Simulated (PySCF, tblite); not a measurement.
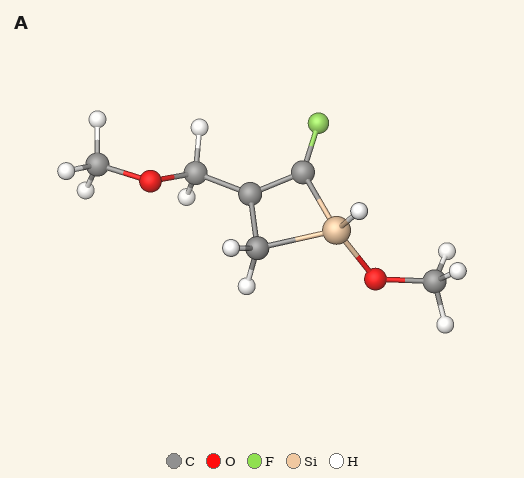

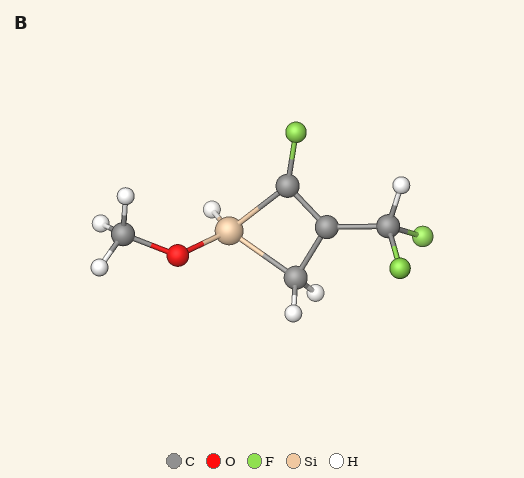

Two related species, optimised with GFN2-xTB; properties computed with PySCF 2.14.0. Both: charge 0, singlet.

**What are A and B?**

A is C6H11FO2Si (COCC1=C(F)[Si@H](OC)C1), B is C5H7F3OSi (CO[Si@@H]1CC(C(F)F)=C1F).

Compare them. With PBE0/pcSseg-1: dipole moment (D), HOMO–LUMO gap (eV), HOMO energy (Kohn–Sham orbital) (eV), shielding of Si (ppm), Hirshfeld charge of Si (e), IAO charge of Si (e). With GFN2-xTB: mean Si–C length (Å), mean Si–H length (Å), mean Si–O length (Å).

```tsv
quantity	A	B
dipole moment (D)	0.99	3.90
HOMO–LUMO gap (eV)	6.97	7.05
HOMO energy (Kohn–Sham orbital) (eV)	−6.96	−7.70
shielding of Si (ppm)	364.2	364.0
Hirshfeld charge of Si (e)	0.42	0.43
IAO charge of Si (e)	1.11	1.13
mean Si–C length (Å)	1.905	1.913
mean Si–H length (Å)	1.460	1.457
mean Si–O length (Å)	1.614	1.606
```

Each is one conformer, and GFN2-xTB frequency runs at these geometries show minima.

The geometry is semi-empirical. Around Si such bond lengths and angles can be off by a tenth of an ångström or more and by several degrees, and values that hang on the shape move with them.

Wall times with 17 to 21 atoms in the input: PBE0/pcSseg-1 NMR shielding in PySCF (2 runs), 55 to 58 s each. They ran on one thread of Arm Neoverse V1. The times give a sense of scale. The hosts were shared with other jobs, which can slow a run.
